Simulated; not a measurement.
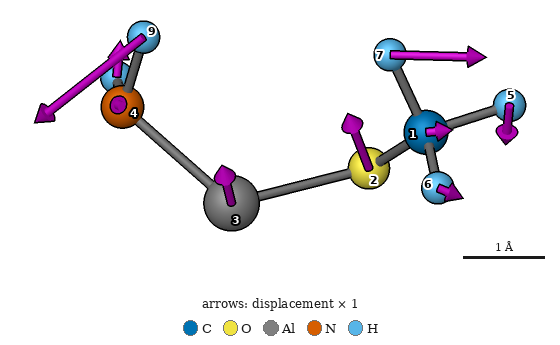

A relaxation of CH$_{5}$AlNO (multiplicity 2) (coarse preliminary run). The starting structure is drawn; purple arrows show the displacements, at their true length. The two geometries are superimposed by the best rigid fit.

A ball-and-stick model, seen at a tilt.

The start comes from a force field.

The calculation used UKS PBE-D4/def2-SVP.

Input file:
```yaml
crystal:
  periodic: [false, false, false]
  atoms:
    - {symbol: C, position_ang: [0.822900, 1.158000, -0.609100]}
    - {symbol: O, position_ang: [0.842400, -0.166800, -0.933700]}
    - {symbol: Al, position_ang: [0.542200, -1.165400, 0.589500]}
    - {symbol: N, position_ang: [-1.121900, -1.667300, 1.101800]}
    - {symbol: H, position_ang: [0.939800, 1.778100, -1.568500]}
    - {symbol: H, position_ang: [1.570900, 1.511000, 0.098100]}
    - {symbol: H, position_ang: [-0.204700, 1.477700, -0.225800]}
    - {symbol: H, position_ang: [-1.557900, -2.191700, 0.293400]}
    - {symbol: H, position_ang: [-1.745300, -0.779800, 1.237200]}
basis:
  gaussian: {orbitals: def2-SVP}
magnetization: {spin_polarized: true, initial_magnetization: 1}
hamiltonian: {xc: pbe, dispersion: d4}
relax: {f_tol: 0.03, max_steps: 200}
```

Launched with:
```bash
dft run in.yaml --threads 4 --pin off --events-out ev --progress --plain --max-ram 10444MiB
```

Which element moves most?

Hydrogen: up to 1.91 Å, against 1.06 Å for oxygen.

What happened in the run?

The energy falls by 21.9 kcal/mol in 18 accepted moves (19 points after the start). The largest force component goes from 2.5 to 0.021 eV/Å. The line search rejected the trial step at point 12 of the run, counted from 0. The forces were under the threshold at step 15 (counted from 0), but the run went on from there. The largest move after the best rigid fit is that of H9, 1.91 Å. By element the largest moves are H 1.91 Å, O 1.06 Å, Al 0.75 Å, C 0.35 Å, N 0.30 Å. Some distances before and after: O2–Al3 1.846 → 1.727 Å, N4–H9 1.093 → 1.022 Å, C1–O2 1.364 → 1.398 Å, C1–H5 1.148 → 1.115 Å. Bond angles that change, for instance: C1–O2–Al3 109.1° → 138.3°, Al3–N4–H8 107.4° → 124.4°, Al3–N4–H9 109.5° → 124.9°. Among other motions, groups turn about O2–Al3 by about 90°, C1–O2 by about 55°.

A run of the calculation behind this (9 atoms in its input) needed 20 s of wall time on 4 threads of Arm Neoverse V2. The host was shared, so the time is rough. The program was a development build.
